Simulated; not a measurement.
**ClH$_{2}$NZn···H$_{2}$: density, localisation and related maps**

Input

```
crystal:
  periodic: [false, false, false]
  atoms:
    - {symbol: Zn, position_ang: [0.399342, -0.638281, -0.651335]}
    - {symbol: H, position_ang: [-1.522394, -0.827831, 1.384124]}
    - {symbol: Cl, position_ang: [0.097839, -2.684177, -0.995543]}
    - {symbol: H, position_ang: [-1.523670, -0.089880, 1.256449]}
    - {symbol: N, position_ang: [0.561732, 1.157204, -0.431365]}
    - {symbol: H, position_ang: [1.193496, 1.624052, -1.068095]}
    - {symbol: H, position_ang: [0.793655, 1.459013, 0.505764]}
basis:
  gaussian: {orbitals: def2-TZVPP}
hamiltonian: {xc: pbe0, dispersion: d4}
output: {orbitals: {seedname: orbitals}}
```

Launched as:

```sh
dft run in.yaml --threads 4 --pin off --events-out ev --progress --plain --max-ram 9574MiB
```

The product side of a reaction path; geometry: PBE0-D4/def2-TZVP.

The calculation used an electronic-structure code, RKS PBE0-D4/def2-TZVPP.

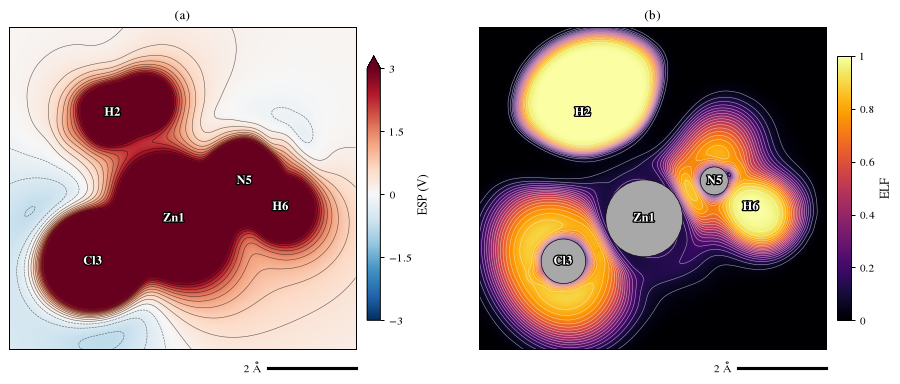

Figure 1. (a) molecular electrostatic potential; (b) electron localisation function on the plane of atoms Zn1, N5 and H6. Grey discs cover the atomic cores in the ELF map.

### Interpret the plot.

The section cuts through Zn, H, Cl and N sites.
Zn–N (1.82 Å): the ELF peaks at about 0.85 in the valence shell of N, 0.7 Å from its nucleus, and is about 0.30 at the midpoint.
Zn–Cl (2.10 Å): the ELF peaks at about 0.85 in the valence shell of Cl, 0.8 Å from its nucleus, and is about 0.45 at the midpoint.
N–H (1.01 Å): the ELF climbs to about 1 towards the hydrogen, as it does in any bond to H; an ordinary covalent bond to hydrogen.
The ELF also peaks beside Cl3, away from the bonds: lone-pair regions.
Outside the dense part of the complex the potential is most negative (−0.8 V) near Cl3.

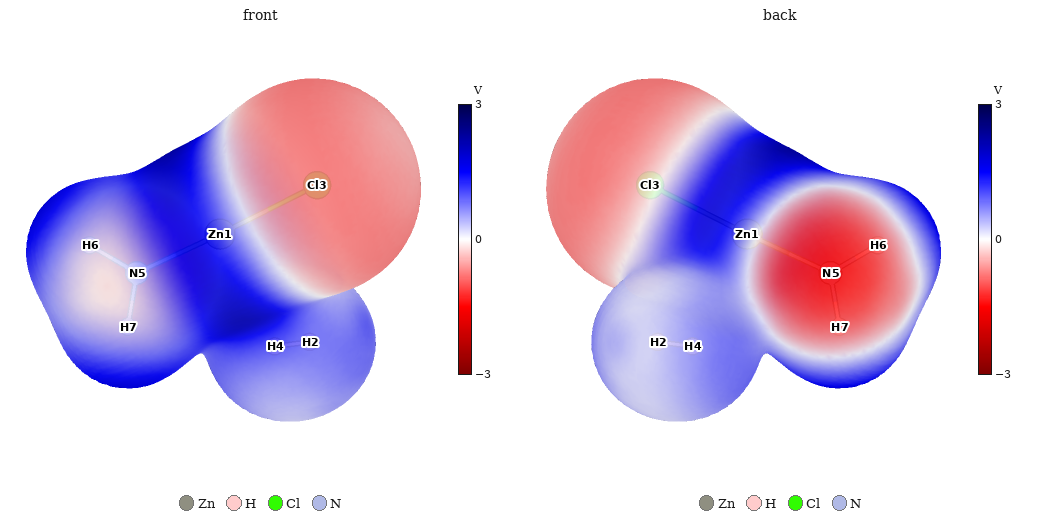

Figure 2. The electrostatic potential painted on the density surface at 0.002 e/bohr³, seen from the front and from behind; red is negative and blue positive.

### Where is the surface potential most negative and most positive?

The most negative region (about −1.4 V) lies over N5, the most positive (about +2.1 V) over Zn1. N5 is a likely acceptor of a hydrogen bond.

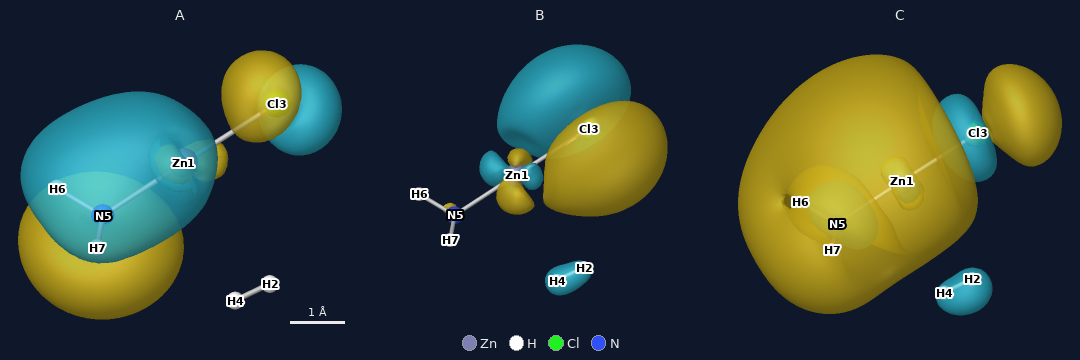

Figure 3. Three frontier orbitals at ±0.05 Å⁻³ᐟ² (yellow and cyan are the two phases), in no order.

### Order the three orbitals by energy and name them.

B is the HOMO−1 (−8.79 eV). Its weight (Hirshfeld) is mainly on Cl3 (about 90 %) and Zn1 (about 10 %); largely a lone pair of Cl3. A is the HOMO (−7.36 eV). It lies mainly on N5 (about 70 %) and Zn1 (about 15 %); largely a lone pair of N5. C is the LUMO (−0.76 eV). Its weight (Hirshfeld) is mainly on Zn1 (about 55 %), Cl3 (about 15 %), N5 (about 15 %) and H6 (about 5 %).

### What is the HOMO–LUMO gap?

6.60 eV between the orbital energies.

Run time: the PBE0-D4/def2-TZVPP run behind this (7 atoms in its input) took 1.4 s of wall time on 4 threads of Arm Neoverse V2. The host was shared with other jobs. The program was a development build.
